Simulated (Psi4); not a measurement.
## Single-point calculation of AlOF2

- system: AlOF2, multiplicity 2, SMILES [O][Al]([F])[F]
- method: B3LYP/def2-TZVPD, UKS (Psi4 1.11)

The geometry comes from this level: PBE0-D4/def2-TZVP.

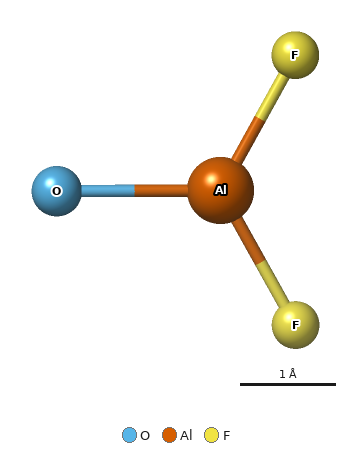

Figure 1. The structure (ball-and-stick view, seen on its broad side). Sticks mark near contacts.

Input file (calc.dat)
```
memory 1600 MB

molecule system {
  0 2
  O      1.29049397    -1.72135153     2.38105492
  Al    -0.00113384     0.00812582    -0.06122713
  F     -2.79150343    -0.75891401    -1.11966273
  F      1.60702310     2.35818923    -1.23833753
  units au
  symmetry c1
}

set {
  basis def2-TZVPD
  reference uks
  puream true
  scf_type df
  dft_radial_points 99
  dft_spherical_points 590
  d_convergence 0.01
  e_convergence 0.01
  maxiter 150
}

energy_value, wavefunction = energy("b3lyp", return_wfn=True)
print_variables()
```

Launched with:
```bash
psi4 -i calc.dat -o calc.out -n 1
```

The program's output
```
Psi4 1.11 release

   => Loading Basis Set <=

    Name: DEF2-TZVPD
    Role: ORBITAL
    Keyword: BASIS

         ---------------------------------------------------------
                                   SCF
                              UKS Reference
                        1 Threads,   1525 MiB Core
         ---------------------------------------------------------

  ==> Geometry <==

    Molecular point group: c1
    Full point group: C1

    Geometry (in Bohr), charge = 0, multiplicity = 2:

       Center              X                  Y                   Z               Mass
    ------------   -----------------  -----------------  -----------------  -----------------
         O            1.313865719394    -1.759265920386     2.484366453571    15.994914619570
         AL           0.022237909394    -0.029788570386     0.042084403571    26.981538530000
         F           -2.768131680606    -0.796828400386    -1.016351196429    18.998403162730
         F            1.630394849394     2.320274839614    -1.135025996429    18.998403162730

  Running in c1 symmetry.

  Rotational constants: A =      0.23679  B =      0.21795  C =      0.11349 [cm^-1]
  Rotational constants: A =   7098.80571  B =   6533.88491  C =   3402.32026 [MHz]
  Nuclear repulsion =  149.228779362490968

  Charge       = 0
  Multiplicity = 2
  Electrons    = 39
  Nalpha       = 20
  Nbeta        = 19

  ==> Algorithm <==

  SCF Algorithm Type is DF.
  DIIS enabled.
  MOM disabled.
  Fractional occupation disabled.
  Guess Type is SAD.
  Energy threshold   = 1.00e-02
  Density threshold  = 1.00e-02
  Integral threshold = 1.00e-12

  ==> Primary Basis <==

  Basis Set: DEF2-TZVPD
    Blend: DEF2-TZVPD
    Number of shells: 57
    Number of basis functions: 163
    Number of Cartesian functions: 187
    Spherical Harmonics?: true
    Max angular momentum: 3

  ==> DFT Potential <==

   => LibXC <=

    Version 7.1.2

   => Composite Functional: B3LYP <=

    B3LYP Hyb-GGA Exchange-Correlation Functional

    Deriv               =              1
    GGA                 =           TRUE
    Meta                =          FALSE

    Exchange Hybrid     =           TRUE
    MP2 Hybrid          =          FALSE

   => Exchange Functionals <=

    0.0800   Slater exchange
    0.7200         Becke 88

   => Exact (HF) Exchange <=

    0.2000               HF

   => Correlation Functionals <=

    0.1900   Vosko, Wilk & Nusair (VWN5_RPA)
    0.8100   Lee, Yang & Parr

   => LibXC Density Thresholds  <==

    XC_HYB_GGA_XC_B3LYP:  1.00E-15

   => Molecular Quadrature <=

    Radial Scheme          =       TREUTLER
    Pruning Scheme         =           NONE
    Nuclear Scheme         =       TREUTLER

    Blocking Scheme        =         OCTREE
    BS radius alpha        =              1
    Pruning alpha          =              1
    Radial Points          =             99
    Spherical Points       =            590
    Total Points           =         227354
    Total Blocks           =           1737
    Max Points             =            256
    Max Functions          =            159
    Weights Tolerance      =       1.00E-15

   => Loading Basis Set <=

    Name: (DEF2-TZVPD AUX)
    Role: JKFIT
    Keyword: DF_BASIS_SCF

  ==> Integral Setup <==

  DFHelper Memory: AOs need 0.076 GiB; user supplied 0.317 GiB.
  SCF_SUBTYPE=INCORE selected. In-core MEM_DF algorithm will be used.
  Using in-core AOs.

  ==> MemDFJK: Density-Fitted J/K Matrices <==

    J tasked:                   Yes
    K tasked:                   Yes
    wK tasked:                   No
    Memory [MiB]:               324
    Algorithm:                 Core
    Schwarz Cutoff:           1E-12
    Mask sparsity (%):       2.9056
    Fitting Condition:        1E-10

   => Auxiliary Basis Set <=

  Basis Set: (DEF2-TZVPD AUX)
    Blend: DEF2-UNIVERSAL-JKFIT
    Number of shells: 113
    Number of basis functions: 359
    Number of Cartesian functions: 434
    Spherical Harmonics?: true
    Max angular momentum: 4

  Cached 100.0% of DFT collocation blocks in 0.800 [GiB].

  Minimum eigenvalue in the overlap matrix is 3.4016459164E-04.
  Reciprocal condition number of the overlap matrix is 4.8281194240E-05.
    Using symmetric orthogonalization.

  ==> Pre-Iterations <==

  SCF Guess: Superposition of Atomic Densities via on-the-fly atomic UHF (no occupation information).

   -------------------------
    Irrep   Nso     Nmo
   -------------------------
     A        163     163
   -------------------------
    Total     163     163
   -------------------------

  ==> Iterations <==

                           Total Energy        Delta E     RMS |[F,P]|

   @DF-UKS iter SAD:  -516.62335789119800   -5.16623e+02   0.00000e+00
   @DF-UKS iter   1:  -517.39755570050102   -7.74198e-01   5.11432e-03 ADIIS/DIIS
   @DF-UKS iter   2:  -516.99097630904828    4.06579e-01   8.63052e-03 ADIIS/DIIS
   @DF-UKS iter   3:  -517.61281488966381   -6.21839e-01   5.30349e-04 ADIIS/DIIS
   @DF-UKS iter   4:  -517.61416645316501   -1.35156e-03   2.30635e-04 ADIIS/DIIS
  Energy and wave function converged.

  ==> Post-Iterations <==

   Electrons on quadrature grid:
      Nalpha   =   20.0000007199 ; deviation = 7.199e-07
      Nbeta    =   19.0000007902 ; deviation = 7.902e-07
      Ntotal   =   39.0000015101 ; deviation = 1.510e-06

   @Spin Contamination Metric:   2.789962032E-03
   @S^2 Expected:                7.500000000E-01
   @S^2 Observed:                7.527899620E-01
   @S   Expected:                5.000000000E-01
   @S   Observed:                5.000000000E-01

    Orbital Energies [Eh]
    ---------------------

    Alpha Occupied:

       1A    -56.089884     2A    -24.686543     3A    -24.686539
       4A    -19.199098     5A     -4.195632     6A     -2.753121
       7A     -2.747416     8A     -2.746317     9A     -1.189540
      10A     -1.181595    11A     -0.993472    12A     -0.514820
      13A     -0.482909    14A     -0.459100    15A     -0.456463
      16A     -0.447559    17A     -0.443607    18A     -0.423456
      19A     -0.411570    20A     -0.374237

    Alpha Virtual:

      21A     -0.072747    22A     -0.015838    23A      0.034123
      24A      0.036314    25A      0.047536    26A      0.076757
      27A      0.077991    28A      0.079787    29A      0.080335
      30A      0.083746    31A      0.097452    32A      0.133630
      33A      0.143699    34A      0.149755    35A      0.157902
      36A      0.168158    37A      0.180963    38A      0.225223
      39A      0.226429    40A      0.238484    41A      0.255346
      42A      0.259041    43A      0.260493    44A      0.260862
      45A      0.268525    46A      0.295800    47A      0.305280
      48A      0.334685    49A      0.390658    50A      0.417323
      51A      0.423037    52A      0.450530    53A      0.486632
      54A      0.499705    55A      0.519203    56A      0.530952
      57A      0.541992    58A      0.544648    59A      0.581993
      60A      0.592396    61A      0.612140    62A      0.616814
      63A      0.637591    64A      0.708022    65A      0.710902
      66A      0.713251    67A      0.722276    68A      0.777877
      69A      0.790818    70A      0.792562    71A      0.797796
      72A      0.799154    73A      0.813715    74A      0.861374
      75A      0.911397    76A      0.941567    77A      0.964665
      78A      0.983540    79A      1.043724    80A      1.050678
      81A      1.091131    82A      1.094649    83A      1.114349
      84A      1.127578    85A      1.148310    86A      1.223656
      87A      1.251088    88A      1.259565    89A      1.388325
      90A      1.489473    91A      1.707135    92A      1.734792
      93A      1.870950    94A      1.956356    95A      2.100188
      96A      2.161978    97A      2.217760    98A      2.249425
      99A      2.277078   100A      2.308058   101A      2.350618
     102A      2.353987   103A      2.355460   104A      2.362887
     105A      2.406068   106A      2.582429   107A      2.691855
     108A      2.697395   109A      2.772282   110A      3.024416
     111A      3.030520   112A      3.317738   113A      3.345791
     114A      3.431439   115A      3.581933   116A      3.647355
     117A      3.799321   118A      3.828772   119A      4.179339
     120A      4.270431   121A      5.050191   122A      5.054389
     123A      5.105706   124A      5.131421   125A      5.190279
     126A      5.191809   127A      5.208475   128A      6.293718
     129A      6.295421   130A      6.452898   131A      6.514086
     132A      6.647152   133A      6.841614   134A      6.845457
     135A      6.849938   136A      6.852659   137A      6.853619
     138A      6.879076   139A      6.886365   140A      6.886453
     141A      6.910814   142A      6.913181   143A      6.914269
     144A      6.920920   145A      6.937637   146A      6.970890
     147A      8.106172   148A      8.438054   149A      8.441042
     150A      8.456348   151A      8.485377   152A      8.504011
     153A      8.528919   154A      8.543419   155A      8.693667
     156A      8.777976   157A      8.876881   158A      9.276948
     159A      9.748193   160A      9.836634   161A     43.411341
     162A     57.045185   163A     57.148019

    Beta Occupied:

       1A    -56.089994     2A    -24.686148     3A    -24.686144
       4A    -19.175483     5A     -4.195777     6A     -2.753316
       7A     -2.747396     8A     -2.746525     9A     -1.188597
      10A     -1.180665    11A     -0.921068    12A     -0.513190
      13A     -0.479741    14A     -0.456046    15A     -0.455819
      16A     -0.443328    17A     -0.435914    18A     -0.389250
      19A     -0.350658

    Beta Virtual:

      20A     -0.207725    21A     -0.070569    22A     -0.014518
      23A      0.035730    24A      0.042940    25A      0.048363
      26A      0.076924    27A      0.078147    28A      0.080491
      29A      0.080651    30A      0.088353    31A      0.097127
      32A      0.135313    33A      0.147085    34A      0.150388
      35A      0.164144    36A      0.168104    37A      0.181230
      38A      0.226651    39A      0.226789    40A      0.240578
      41A      0.255175    42A      0.260272    43A      0.260952
      44A      0.269433    45A      0.269893    46A      0.296937
      47A      0.306643    48A      0.339200    49A      0.392698
      50A      0.424178    51A      0.430865    52A      0.456926
      53A      0.487110    54A      0.503304    55A      0.524613
      56A      0.531067    57A      0.541969    58A      0.546883
      59A      0.582135    60A      0.597674    61A      0.612278
      62A      0.616853    63A      0.639069    64A      0.709287
      65A      0.716029    66A      0.716568    67A      0.725306
      68A      0.777707    69A      0.793601    70A      0.797755
      71A      0.800277    72A      0.806624    73A      0.826465
      74A      0.870274    75A      0.911187    76A      0.943456
      77A      0.965477    78A      0.991274    79A      1.049808
      80A      1.053712    81A      1.090965    82A      1.104097
      83A      1.115914    84A      1.127658    85A      1.150034
      86A      1.225381    87A      1.261364    88A      1.263934
      89A      1.388871    90A      1.498248    91A      1.755126
      92A      1.781427    93A      1.877104    94A      1.996704
      95A      2.100340    96A      2.180326    97A      2.218760
      98A      2.250009    99A      2.277614   100A      2.309179
     101A      2.352339   102A      2.354393   103A      2.356613
     104A      2.364793   105A      2.406394   106A      2.618529
     107A      2.693048   108A      2.715210   109A      2.772703
     110A      3.051787   111A      3.094467   112A      3.346075
     113A      3.346288   114A      3.431663   115A      3.584998
     116A      3.651885   117A      3.800381   118A      3.829898
     119A      4.180790   120A      4.271650   121A      5.120013
     122A      5.122751   123A      5.150063   124A      5.186326
     125A      5.198147   126A      5.231015   127A      5.254173
     128A      6.382000   129A      6.402154   130A      6.466578
     131A      6.596507   132A      6.678217   133A      6.842075
     134A      6.845959   135A      6.850839   136A      6.853643
     137A      6.854488   138A      6.881861   139A      6.886543
     140A      6.887530   141A      6.911433   142A      6.913614
     143A      6.915029   144A      6.921048   145A      6.939242
     146A      6.973179   147A      8.107481   148A      8.439215
     149A      8.442224   150A      8.457354   151A      8.486333
     152A      8.504487   153A      8.530183   154A      8.543769
     155A      8.694278   156A      8.779817   157A      8.877708
     158A      9.276712   159A      9.748616   160A      9.836712
     161A     43.436279   162A     57.045575   163A     57.148406

    Final Occupation by Irrep:
              A
    DOCC [    19 ]
    SOCC [     1 ]
    NA   [    20 ]
    NB   [    19 ]

  @DF-UKS Final Energy:  -517.61416645316501

   => Energetics <=

    Nuclear Repulsion Energy =            149.2287793624909682
    One-Electron Energy =               -1017.4518347505813836
    Two-Electron Energy =                 389.6254834236192437
    DFT Exchange-Correlation Energy =     -39.0165944886938760
    Empirical Dispersion Energy =           0.0000000000000000
    VV10 Nonlocal Energy =                  0.0000000000000000
    Total Energy =                       -517.6141664531650122

  UHF NO Occupations:
  HONO-2 :   18  A 1.9995534
  HONO-1 :   19  A 1.9993921
  HONO-0 :   20  A 1.0000000
  LUNO+0 :   21  A 0.0006079
  LUNO+1 :   22  A 0.0004466
  LUNO+2 :   23  A 0.0002913
  LUNO+3 :   24  A 0.0000460

Computation Completed

Properties will be evaluated at   0.000000,   0.000000,   0.000000 [a0]

Properties computed using the SCF density matrix

 Multipole Moments:

 ------------------------------------------------------------------------------------
     Multipole            Electronic (a.u.)      Nuclear  (a.u.)        Total (a.u.)
 ------------------------------------------------------------------------------------

 L = 1.  Multiply by 2.5417464519 to convert [e a0] to [Debye]
 Dipole X            :         -0.5807435            0.5603871           -0.0203564
 Dipole Y            :          0.7776090           -0.7503608            0.0272482
 Dipole Z            :         -1.0980650            1.0596341           -0.0384309
 Magnitude           :                                                    0.0513204

 ------------------------------------------------------------------------------------

	total time  =         10 seconds =       0.17 minutes

  Variable Map:
  ----------------------------------------------------------------------------
  "CURRENT ENERGY"              =>    -517.614166453165
  "CURRENT REFERENCE ENERGY"    =>    -517.614166453165
  "DD SOLVATION ENERGY"         =>       0.000000000000
  "DFT FUNCTIONAL TOTAL ENERGY" =>    -517.614166453165
  "DFT TOTAL ENERGY"            =>    -517.614166453165
  "DFT VV10 ENERGY"             =>       0.000000000000
  "DFT XC ENERGY"               =>     -39.016594488694
  "GRID ELECTRONS ALPHA"        =>      20.000000719912
  "GRID ELECTRONS BETA"         =>      19.000000790183
  "GRID ELECTRONS TOTAL"        =>      39.000001510095
  "NUCLEAR REPULSION ENERGY"    =>     149.228779362491
  "ONE-ELECTRON ENERGY"         =>   -1017.451834750581
  "PCM POLARIZATION ENERGY"     =>       0.000000000000
  "PE ENERGY"                   =>       0.000000000000
  "SCF ITERATION ENERGY"        =>    -517.614166453165
  "SCF ITERATIONS"              =>       4.000000000000
  "SCF TOTAL ENERGY"            =>    -517.614166453165
  "TWO-ELECTRON ENERGY"         =>     389.625483423619
  "XC GRID RADIAL POINTS"       =>      99.000000000000
  "XC GRID SPHERICAL POINTS"    =>     590.000000000000
  "XC GRID TOTAL POINTS"        =>  227354.000000000000

  Array Variable Map:
  ----------------------------------------------------------------------------
  "CURRENT DIPOLE"              =>      -0.020356398447 ... -0.038430880697 1 by 3
  "SCF DIPOLE"                  =>      -0.020356398447 ... -0.038430880697 1 by 3
  "SCF TOTAL ENERGIES"          =>    -516.623357891198 ... -517.614166453165 1 by 5

    Psi4 run time: 0:00:09.52
```

Results in brief

| quantity | value |
| --- | --- |
| outcome | converged |
| total energy | −517.614166 hartree |
| basis functions | 163 |
| ⟨S²⟩ | 0.753 |
| dipole moment | 0.13 D |
| hardware | 1 thread of Intel Xeon (Sapphire Rapids), 16 GiB of memory available, shared host |
| wall time | 11 s |
| peak memory | 1.1 GiB |

Remarks

These settings are looser than, or depart from, a standard set-up, so the numbers are not reference values for this system.
